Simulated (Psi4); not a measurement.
# NH2 (SMILES [NH2]): UPBE/def2-TZVPPD

Aim: the vertical doublet–quartet gap of NH2 at UPBE/def2-TZVPPD, from 2 runs. 

Program for the calculation: Psi4 1.11.

### Step 1. The structure to begin with

The species is NH2 (3 atoms), meant as a doublet with charge 0. As SMILES, `[NH2]`. The shape is that of a PBE0-D4/def2-TZVP optimisation.

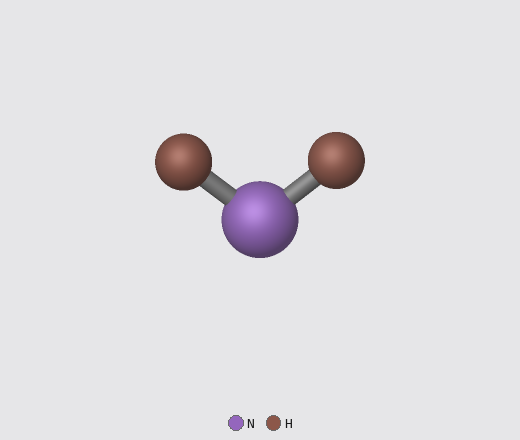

Viewed from a chosen angle; nitrogen purple, hydrogen brown.

### Step 2. Energy and forces at UPBE/def2-TZVPPD

Input file job.py:

```python
import psi4

psi4.set_memory('2200 MB')
psi4.set_num_threads(1)
psi4.set_output_file('run.log', False)

m = psi4.geometry("""
0 2
N      0.63700778    -0.37796412     0.31403469
H      0.24708169     1.52296808     0.30127904
H     -0.88408947    -1.14498506    -0.61529483
units bohr
symmetry c1
""")

psi4.set_options({
    'basis': 'def2-TZVPPD',
    'reference': 'uks',
    'puream': True,
    'e_convergence': 1e-09,
    'd_convergence': 1e-08,
    'scf_type': 'pk',
    'dft_radial_points': 99,
    'dft_spherical_points': 590,
    'maxiter': 100,
})

energy_value, wavefunction = psi4.gradient("PBE", return_wfn=True)
psi4.oeprop(wavefunction, "MULLIKEN_CHARGES", "LOWDIN_CHARGES", "WIBERG_LOWDIN_INDICES")
print('gradient / Eh bohr^-1')
print(energy_value.np.round(6))
print(f'energy = {wavefunction.energy():.10f} Eh')
for k, v in sorted(psi4.core.scalar_variables().items()):
    print(f'{k:45s} {v:18.10f}')
```

Started as:

```
$ python job.py
```

run.log:

```text
[...]
  Running in c1 symmetry.
[...]
  Nuclear repulsion =    7.543471866975348
[...]
  Multiplicity = 2
[...]
  Nalpha       = 5
  Nbeta        = 4
[...]
    Number of basis functions: 71
[...]
   @UKS iter   1:   -55.67769192347490   -2.48053e-01   8.37264e-03 ADIIS/DIIS
[...]
   @UKS iter  10:   -55.83230818183591   -5.82645e-13   7.70581e-10 DIIS
[...]
   @S^2 Observed:                7.529677483E-01
[...]
  @UKS Final Energy:   -55.83230818183591
   => Energetics <=
    Nuclear Repulsion Energy =              7.5434718669753478
    One-Electron Energy =                 -90.1716201541912596
    Two-Electron Energy =                  34.3122565820702619
    DFT Exchange-Correlation Energy =      -7.5164164766902601
    Empirical Dispersion Energy =           0.0000000000000000
    VV10 Nonlocal Energy =                  0.0000000000000000
    Total Energy =                        -55.8323081818359057
[...]
 Multipole Moments:
 ------------------------------------------------------------------------------------
     Multipole            Electronic (a.u.)      Nuclear  (a.u.)        Total (a.u.)
 ------------------------------------------------------------------------------------
 L = 1.  Multiply by 2.5417464519 to convert [e a0] to [Debye]
 Dipole X            :          0.3288127           -0.9230241           -0.5942114
 Dipole Y            :         -0.1759862            0.4940110            0.3180248
 Dipole Z            :         -0.0000000            0.0000000           -0.0000000
 Magnitude           :                                                    0.6739636
[...]
  -Total Gradient:
     Atom            X                  Y                   Z
    ------   -----------------  -----------------  -----------------
       1       -0.008370559384     0.004476395022    -0.000000000017
       2        0.001740946246    -0.006803029865     0.000000000009
       3        0.006629937937     0.002326460942     0.000000000009
[...]
  Mulliken Charges: (a.u.)
   Center  Symbol    Alpha    Beta     Spin     Total
       1     N     4.13563  3.09304  1.04259 -0.22867
       2     H     0.43219  0.45348 -0.02130  0.11433
       3     H     0.43219  0.45348 -0.02130  0.11433
   Total alpha =  5.00000, Total beta =  4.00000, Total charge =  0.00000
  Lowdin Charges: (a.u.)
   Center  Symbol    Alpha    Beta     Spin     Total
       1     N     3.70694  2.87389  0.83305  0.41917
       2     H     0.64653  0.56305  0.08347 -0.20958
       3     H     0.64653  0.56306  0.08348 -0.20959
[...]
```

Standard output:

```text
gradient / Eh bohr^-1
[[-0.008371  0.004476 -0.      ]
 [ 0.001741 -0.006803  0.      ]
 [ 0.00663   0.002326  0.      ]]
energy = -55.8323081818 Eh
CURRENT ENERGY                                    -55.8323081818
CURRENT REFERENCE ENERGY                          -55.8323081818
DD SOLVATION ENERGY                                 0.0000000000
DFT FUNCTIONAL TOTAL ENERGY                       -55.8323081818
DFT TOTAL ENERGY                                  -55.8323081818
DFT VV10 ENERGY                                     0.0000000000
DFT XC ENERGY                                      -7.5164164767
GRID ELECTRONS ALPHA                                4.9999999957
GRID ELECTRONS BETA                                 3.9999999958
GRID ELECTRONS TOTAL                                8.9999999915
NUCLEAR REPULSION ENERGY                            7.5434718670
ONE-ELECTRON ENERGY                               -90.1716201542
PCM POLARIZATION ENERGY                             0.0000000000
PE ENERGY                                           0.0000000000
SCF ITERATION ENERGY                              -55.8323081818
SCF ITERATIONS                                     10.0000000000
SCF TOTAL ENERGY                                  -55.8323081818
TWO-ELECTRON ENERGY                                34.3122565821
XC GRID RADIAL POINTS                              99.0000000000
XC GRID SPHERICAL POINTS                          590.0000000000
XC GRID TOTAL POINTS                           170850.0000000000
```

It took 22 s on 1 thread of Intel Xeon at 2.50GHz (Skylake/Cascade Lake), shared host; peak memory 0.61 GiB.

### Step 3. The quartet at the same level

Input file h2n.xyz:

```xyz
3
H2N
N      0.337090    -0.200010     0.166180
H      0.130750     0.805920     0.159430
H     -0.467840    -0.605900    -0.325600
```

Input file run_ase.py:

```python
import numpy as np
from ase.calculators.psi4 import Psi4
from ase.io import read

mol = read('h2n.xyz')
calc = Psi4(atoms=mol, method='pbe', basis='def2-TZVPPD', memory='2200MB', num_threads=1, charge=0, multiplicity=4, label='calc', reference='uks')
calc.psi4.set_options({'puream': True, 'e_convergence': 1e-09, 'd_convergence': 1e-08, 'scf_type': 'pk', 'dft_radial_points': 99, 'dft_spherical_points': 590, 'maxiter': 100})
mol.calc = calc

forces = mol.get_forces()
print(f'energy: {mol.get_potential_energy():.6f} eV')
print('forces / eV A^-1')
print(np.round(forces, 5))
```

Started as:

```
$ python run_ase.py
```

calc.dat:

```text
[...]
  Running in c1 symmetry.
[...]
  Nuclear repulsion =    7.543471872528530
[...]
  Multiplicity = 4
[...]
  Nalpha       = 6
  Nbeta        = 3
[...]
    Number of basis functions: 71
[...]
   @UKS iter   1:   -55.52685191490601   -9.72125e-02   4.05031e-03 ADIIS/DIIS
[...]
   @UKS iter   9:   -55.56151444238358   -8.93863e-12   5.84832e-09 DIIS
[...]
   @S^2 Observed:                3.752442704E+00
[...]
    Orbital Energies [Eh]
    ---------------------
    Alpha Occupied:
       1A    -14.219044     2A     -0.944498     3A     -0.569995
       4A     -0.521457     5A     -0.439227     6A     -0.080681
    Alpha Virtual:
       7A     -0.019727     8A      0.027311     9A      0.055785
      10A      0.076978    11A      0.084480    12A      0.118186
      13A      0.168678    14A      0.180495    15A      0.192800
      16A      0.197674    17A      0.268166    18A      0.334998
      19A      0.344629    20A      0.416542    21A      0.438672
      22A      0.452244    23A      0.505581    24A      0.567657
      25A      0.674860    26A      0.762971    27A      0.817584
[...]
  @UKS Final Energy:   -55.56151444238358
   => Energetics <=
    Nuclear Repulsion Energy =              7.5434718725285297
    One-Electron Energy =                 -88.5937919181961746
    Two-Electron Energy =                  32.8900008339335912
    DFT Exchange-Correlation Energy =      -7.4011952306495292
    Empirical Dispersion Energy =           0.0000000000000000
    VV10 Nonlocal Energy =                  0.0000000000000000
    Total Energy =                        -55.5615144423835829
[...]
 Multipole Moments:
 ------------------------------------------------------------------------------------
     Multipole            Electronic (a.u.)      Nuclear  (a.u.)        Total (a.u.)
 ------------------------------------------------------------------------------------
 L = 1.  Multiply by 2.5417464519 to convert [e a0] to [Debye]
 Dipole X            :          1.2948133           -0.8289275            0.4658858
 Dipole Y            :         -0.7682915            0.4918466           -0.2764449
 Dipole Z            :          0.6383085           -0.4086399            0.2296686
 Magnitude           :                                                    0.5884038
[...]
  -Total Gradient:
     Atom            X                  Y                   Z
    ------   -----------------  -----------------  -----------------
       1       -0.002776942689     0.001645876812    -0.001369157784
       2       -0.026994993201    -0.067766397822    -0.022314069810
       3        0.029772174877     0.066120379154     0.023683345404
[...]
```

Standard output:

```text
energy: -1511.905818 eV
forces / eV A^-1
[[ 0.1428  -0.08463  0.0704 ]
 [ 1.38814  3.48469  1.14744]
 [-1.53095 -3.40005 -1.21785]]
```

It took 21 s on 1 thread of Intel Xeon at 2.50GHz (Skylake/Cascade Lake), shared host; peak memory 0.62 GiB.

### Step 4. Results

At UPBE/def2-TZVPPD:

| quantity | value |
| --- | --- |
| doublet: total energy | -55.83231 Eh |
| doublet: dipole moment | 1.71 D |
| doublet: HOMO energy (highest over α and β) | -7.20 eV |
| doublet: LUMO energy (lowest over α and β) | -4.50 eV |
| doublet: ⟨S²⟩ | 0.753 |
| doublet: largest force on an atom | 0.488 eV/Å |
| quartet: total energy | -55.56151 Eh |
| quartet: dipole moment | 1.50 D |
| quartet: HOMO energy (highest over α and β) | -2.20 eV |
| quartet: ⟨S²⟩ | 3.752 |
| quartet: largest force on an atom | 3.923 eV/Å |
| vertical energy of the quartet above the doublet | 7.369 eV |

What this shows: At this shape the quartet lies 7.37 eV (711 kJ/mol) above the doublet. The largest force (doublet) is 0.49 eV/Å: the shape isn't a stationary point for this species at this level.
